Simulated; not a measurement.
# Squeezing and shearing rock-salt LiCl, displaced supercell (64 atoms): runs compared

How stiff is rock-salt LiCl, displaced supercell (64 atoms), and how do its levels respond to strain?

Computed with an electronic-structure code: Kohn-Sham DFT, PBE, PAW (set soft_2), plane waves.

### 1. The cell as built

The cell holds 64 atoms: 32 Li and 32 Cl. Its edges and angles: a = 10.074 Å, b = 10.074 Å, c = 10.074 Å, α = 90.0°, β = 90.0°, γ = 90.0°. It derives from LiCl (rock-salt), repeated 2×2×2. Rock-salt LiCl (a = 5.14 Å), 2 x 2 x 2 conventional cells, isotropic strain -2 %; every coordinate displaced by a Gaussian of 0.07 Å.

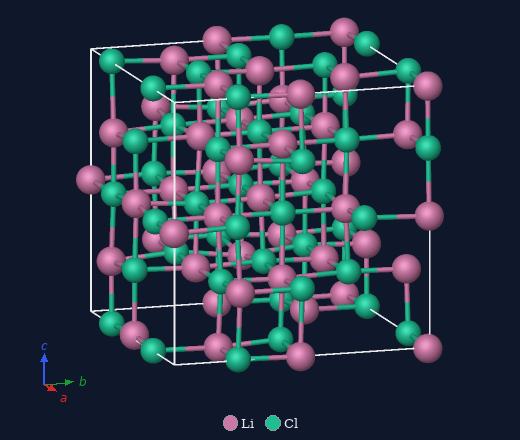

The cell as built. Some periodic images of atoms are drawn too.

Limits known from the start: The Brillouin zone is sampled at Γ only.

### 2. The reference run

The reference is a single point at the end of the relaxation.

Every strained cell starts from the geometry of this run, and its atoms are relaxed with the cell held.

Its input, with most atom lines left out:

```yaml
crystal:
  lattice:
    - [10.32404, 0.0001, 0.00015]
    - [0.0001, 10.32529, 0.00018]
    - [0.00015, 0.00018, 10.324]
  atoms:
    - { symbol: Li, position: [0.00135, 0.00079, 9.0e-05] }
    - { symbol: Cl, position: [0.25137, 0.0015, 0.00117] }
    - { symbol: Li, position: [0.99953, 0.25148, 0.25087] }
    - { symbol: Cl, position: [0.251, 0.25118, 0.25122] }
    - { symbol: Li, position: [0.25008, 0.00093, 0.24974] }
    - { symbol: Cl, position: [0.00125, 0.00116, 0.25102] }
    - { symbol: Li, position: [0.25067, 0.25066, 0.00026] }
    [... atom lines 8 to 64 left out ...]
kpoints:
  mp_grid: { grid: [1, 1, 1] }
hamiltonian:
  xc: pbe
scf:
  occupations: { method: fixed }
output:
  forces: true
  stress: true
  populations: true
  dos:
    method: { smearing: { sigma: 0.08 } }
    de: 0.1
    projected: { site_lists: { Cl: [Cl], Li: [Li] } }
  eigenvalues: true
  write_density: true
  write_potential: true
  volumetric_format: npy
```

```
free energy per atom   : -643.9108 eV/atom
r.m.s. force component : 0.00606 eV/Å
pressure               : 0.01437 GPa
```

Filled and empty levels are parted by 6.22 eV at Γ alone; the mesh holds the band edges only if they fold onto it, so the gap at this level can be narrower or closed, while semilocal functionals tend to narrow gaps against experiment.

### 3. The runs

Each row is one run, on 4 threads of Arm Neoverse V1, shared host. The free energy is the program's total, comparable only between runs with the same functional, potentials and atoms.

| run | atoms | outcome | ionic steps, all passes | free energy (eV) | time | host memory (GiB) |
| --- | --- | --- | --- | --- | --- | --- |
| Single point at the start | 64 | converged | - | -41208.609 | 4.5 s | 0.93 |
| Cell and atoms relaxed | 64 | converged | 4 | -41210.294 | 17 s | 0.97 |
| Single point at the relaxed geometry | 64 | converged | - | -41210.294 | 10 s | 1.0 |
| Volume -3 % | 64 | converged | 2 | -41210.186 | 14 s | 1.0 |
| Volume +3 % | 64 | converged | 2 | -41210.203 | 15 s | 1.1 |
| Volume -6 % | 64 | converged | 2 | -41209.846 | 14 s | 1.0 |
| Volume +6 % | 64 | converged | 2 | -41209.944 | 16 s | 1.1 |
| Volume -10 % | 64 | converged | 2 | -41208.959 | 13 s | 0.99 |
| Stretched by 1 % along x | 64 | converged | 2 | -41210.278 | 15 s | 1.0 |
| Compressed by 1 % along x | 64 | converged | 2 | -41210.274 | 15 s | 1.0 |
| Sheared by 2 % in xy | 64 | converged | 2 | -41210.259 | 15 s | 1.0 |

In some runs the program notes that the SCF threshold is loose for the stress.

### 4. Pressure against volume

Atoms are relaxed at each volume, in the scaled cell.

| volume change (%) | volume (Å³/atom) | energy change (meV/atom) | pressure (GPa) | largest move on relaxing (Å) | bonds | gap (eV) |
| --- | --- | --- | --- | --- | --- | --- |
| -10 | 15.476 | 20.85 | 4.25 | 0.00 | 192 | 6.82 |
| -6 | 16.164 | 6.99 | 2.28 | 0.00 | 192 | 6.58 |
| -3 | 16.680 | 1.68 | 1.06 | 0.00 | 192 | 6.39 |
| +0 | 17.196 | 0.00 | 0.01 | - | 192 | 6.22 |
| +3 | 17.712 | 1.42 | -0.87 | 0.00 | 192 | 6.05 |
| +6 | 18.227 | 5.47 | -1.63 | 0.00 | 192 | 5.91 |

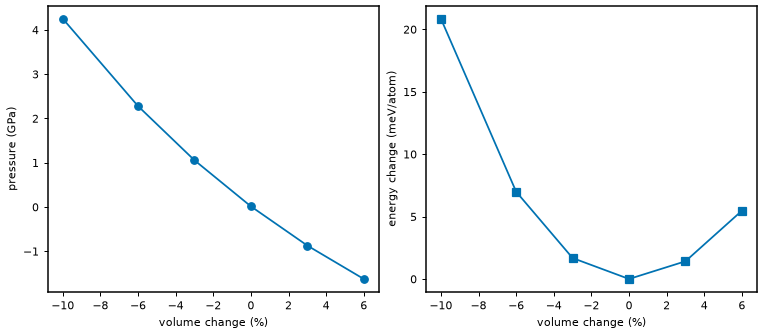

Pressure and energy against volume.

### 5. Uniaxial strain and shear

Stress (GPa, compression positive) less that of the relaxed cell, atoms relaxed:

| strain | xx | yy | zz | xy | energy change (meV/atom) |
| --- | --- | --- | --- | --- | --- |
| stretched by 1 % along x | -0.477 | -0.219 | -0.219 | 0.000 | 0.25 |
| compressed by 1 % along x | 0.544 | 0.231 | 0.231 | 0.000 | 0.30 |
| sheared by 2 % in xy | 0.013 | 0.013 | -0.007 | -0.501 | 0.54 |

### 6. Outcome

The bulk modulus, from the slope of pressure against ln V over the three points nearest the relaxed volume, is 32.1 GPa; a quadratic over all points gives a pressure derivative of about 4.7. The gap goes from 6.82 eV at the smallest volume to 5.91 eV at the largest, -5.6 eV per unit of ln V by a straight line, on the run's k-points. In the Cartesian axes of the cell, finite differences give C11 = 51.0, C12 = 22.5, C13 = 22.5 and C66 = 25.1 GPa (the shear of 2 % is the engineering strain, εxy = 0.01). The mean of C11, C12 and C13, which equals the bulk modulus in a cubic or isotropic solid, is 32.0 GPa: it agrees with the bulk modulus within 10 %.

**Limits.** Strains are finite and relaxations stop at the force tolerance of the input, which can leave moduli too stiff; they are those of a static cell at zero temperature. Volumes are changed with the cell's shape held, so in an anisotropic solid the modulus lies over the one under free hydrostatic load. The program notes that the SCF threshold of the relaxations is loose for the stress.

The DFT runs together took 2.5 min of wall time.

[Logs are printed without paths, hosts, clocks, repeated set-up lines and the standing remarks that a program may print on its own settings, such as how far it seeks lower states.]

[Hosts, paths, dates, database ids (printed as entryN), source tags and the programs' standing remarks are cut or masked in the printed files.]
